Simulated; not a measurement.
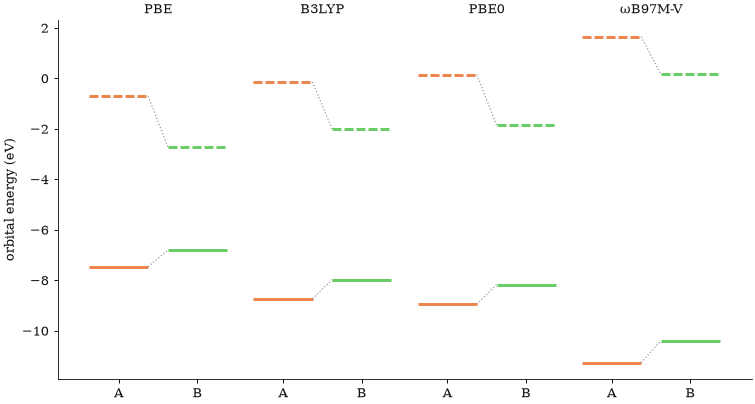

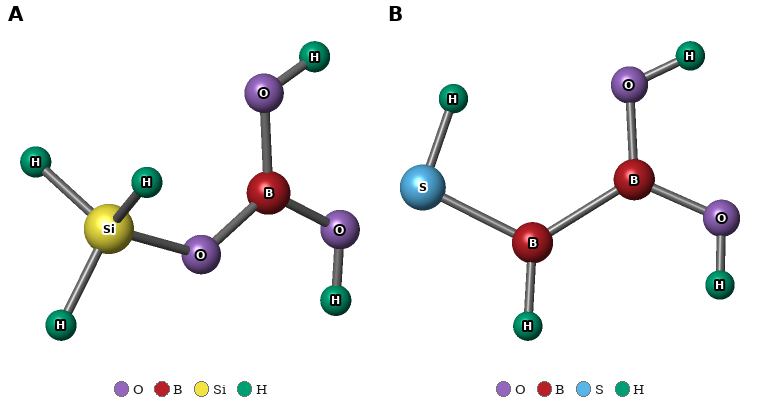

One change: A, BSiH₅O₃ (SMILES OB(O)O[SiH3]), becomes B, B₂H₄SO₂ (SMILES OB(O)BS). SiH₃O (bound through O) on B is replaced by BH₂S (bound through B). HOMO (solid) and LUMO (dashed) computed in def2-TZVPP at PBE0-D4/def2-TZVP geometries, both minima by their frequencies, gas phase. Empty levels above zero depend strongly on the basis.

Q: What does the change do to HOMO and LUMO?

A: PBE: the HOMO rises by 0.66 eV, the LUMO falls by 2.02 eV, and the separation goes from 6.75 to 4.08 eV. B3LYP: the HOMO rises by 0.76 eV, the LUMO falls by 1.88 eV, and the separation goes from 8.59 to 5.96 eV. PBE0: the HOMO rises by 0.78 eV, the LUMO falls by 1.99 eV, and the separation goes from 9.09 to 6.32 eV. ωB97M-V: the HOMO rises by 0.87 eV, the LUMO falls by 1.48 eV, and the separation goes from 12.91 to 10.56 eV.

Q: Do the functionals agree on the effect?

A: They agree on the direction for both levels; the HOMO shift lies between 0.66 and 0.87 eV and the LUMO shift between −2.02 and −1.48 eV, while the separations themselves differ by up to 6.5 eV between functionals.

Caveats: one conformer of each flexible molecule.
